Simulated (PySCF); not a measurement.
## Run report: C6H9NO2, excited-state calculation

System: C6H9NO2.
Method: TDDFT wB97X/def2-SVPD, vertical, gas phase, core orbitals frozen in the response (PySCF 2.14.0).

The geometry comes from this level: GFN2-xTB. It belongs to a series of runs on one base structure; here: wB97X/def2-SVPD; 6 states.

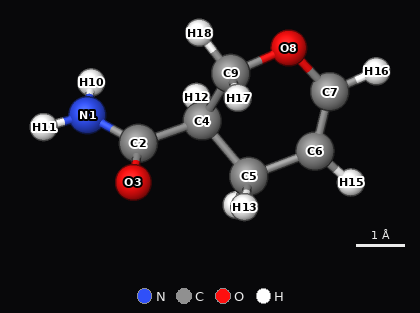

The structure (ball-and-stick view, seen at a tilt; atoms are numbered from 1 in the order of the input). Bond lengths as drawn: C–C 1.33 to 1.54 Å, C–H 1.08 to 1.10 Å, C–N 1.35 Å, C–O 1.21 to 1.41 Å and H–N 1.00 to 1.01 Å.

## The input
```
{"job": {"kind": "uv", "xc": "wB97X", "basis": "def2-SVPD", "nstates": 6, "ntriplets": 0, "tda": false}, "charge": 0, "multiplicity": 1}
N     -2.691702     0.632956     0.419798
C     -1.755020    -0.314815     0.185152
O     -2.016378    -1.495756     0.188666
C     -0.352485     0.223998    -0.051832
C      0.357777    -0.558443    -1.159857
C      1.830133    -0.286031    -1.098843
C      2.400364     0.261382    -0.034226
O      1.761333     0.581604     1.124581
C      0.460843     0.049602     1.240195
H     -2.479190     1.613898     0.428944
H     -3.636613     0.342162     0.610885
H     -0.381749     1.288272    -0.304195
H      0.146358    -1.624412    -1.030476
H     -0.034463    -0.265264    -2.136557
H      2.422503    -0.518019    -1.967736
H      3.447398     0.520151     0.018224
H      0.515528    -1.020914     1.476992
H     -0.003397     0.575946     2.078628
```

The first line tells a small driver script what to run in PySCF; the rest is the geometry in Å.

Machine: 1 CPU thread, shared host.

Command:
```bash
OMP_NUM_THREADS=1 python <driver script> task.json out
```

## What the program printed
```
coarse grid: 15336 points
cycle   1  E = -438.5762562855  dE =  2.012e+00  |g| = 9.654e-01  |ddm| = 6.732e+00
cycle   2  E = -438.4576316209  dE =  1.186e-01  |g| = 1.326e+00  |ddm| = 2.723e+00
cycle   3  E = -438.7735422440  dE = -3.159e-01  |g| = 1.061e-01  |ddm| = 1.535e+00
cycle   4  E = -438.7754813527  dE = -1.939e-03  |g| = 6.111e-02  |ddm| = 2.349e-01
cycle   5  E = -438.7762235989  dE = -7.422e-04  |g| = 1.215e-02  |ddm| = 1.009e-01
cycle   6  E = -438.7762628866  dE = -3.929e-05  |g| = 5.697e-03  |ddm| = 3.574e-02
cycle   7  E = -438.7762718388  dE = -8.952e-06  |g| = 1.526e-03  |ddm| = 1.399e-02
final grid: 149008 points
cycle   8  E = -438.8535428230  dE = -9.890e-05  |g| = 6.419e-03  |ddm| = 1.925e-01
cycle   9  E = -438.8535454314  dE = -2.608e-06  |g| = 5.838e-03  |ddm| = 2.795e-02
cycle  10  E = -438.8535518169  dE = -6.386e-06  |g| = 8.187e-04  |ddm| = 7.925e-03
cycle  11  E = -438.8535519515  dE = -1.346e-07  |g| = 5.408e-04  |ddm| = 2.656e-03
cycle  12  E = -438.8535520235  dE = -7.197e-08  |g| = 1.065e-04  |ddm| = 9.863e-04
cycle  13  E = -438.8535520284  dE = -4.990e-09  |g| = 4.346e-05  |ddm| = 3.827e-04
cycle  14  E = -438.8535520293  dE = -8.901e-10  |g| = 1.594e-05  |ddm| = 1.557e-04
```

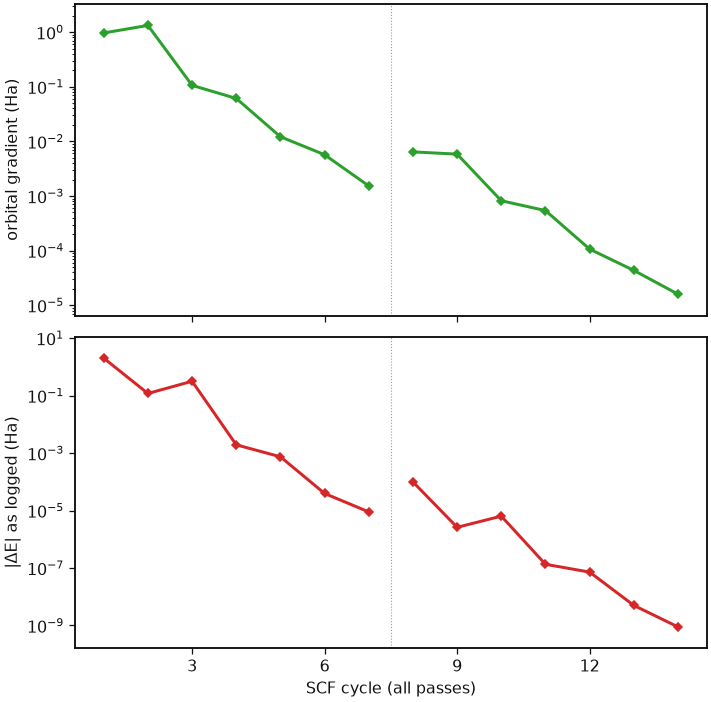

Convergence of the self-consistent field: orbital gradient and size of the energy change against the SCF cycle. The dotted line marks the change from a coarse to the final integration grid. The first 7 cycles use a coarse grid, the final grid takes over at cycle 8, and the field converges after 14 cycles in all.

```
converged SCF energy = -438.8535520293

Static polarisability (au): isotropic 81.510, principal 69.072 81.831 93.628

Singlet excitations
state   eV       nm        f      main configurations
  1   5.8221    213.0   0.00009   H-1->L+1 0.86
  2   6.7122    184.7   0.06222   H->L+2 0.43, H->L 0.42
  3   6.9425    178.6   0.15133   H->L+3 0.63, H->L+1 0.21
  4   7.5171    164.9   0.05384   H->L+1 0.61, H->L+3 0.21
  5   7.6652    161.7   0.00405   H->L+2 0.29, H->L 0.27, H-2->L 0.14
  6   7.7668    159.6   0.08016   H-2->L+1 0.53, H-1->L 0.21
```

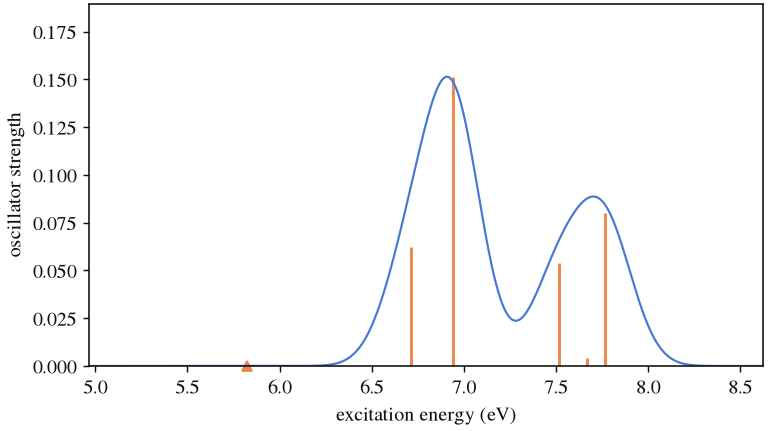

Computed excitations as sticks (degenerate states added up, dark ones marked on the axis), with a Gaussian envelope of 0.35 eV full width at half maximum, scaled to the tallest. Of the 6 states the lowest lies at 5.82 eV (f = 0.000); the strongest line is at 6.94 eV, or 179 nm (f = 0.151).

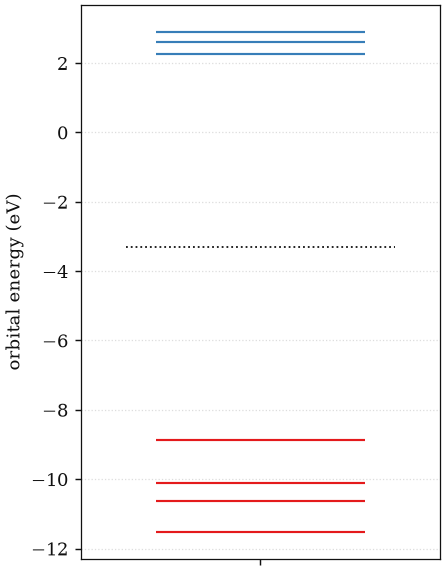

Orbital energies near the frontier; the dotted line parts filled from empty levels, and levels within 0.02 eV of each other stand side by side. Highest filled −8.87 eV, lowest empty 2.28 eV, 11.15 eV apart.

## Summary

| quantity | value |
| --- | --- |
| outcome | converged |
| total energy | −438.853552 hartree |
| HOMO | −8.87 eV |
| LUMO | 2.28 eV |
| dipole moment | 3.27 D |
| mean polarisability | 81.51 a.u. |
| lowest excitation | 5.82 eV |
| wall time | 69 s |
| peak memory | 1.2 GiB |

## Remarks

Settings chosen away from the usual ones: wB97X/def2-SVPD; 6 states.

Hardware used: one thread of Arm Neoverse V2. The machine was shared with other jobs.
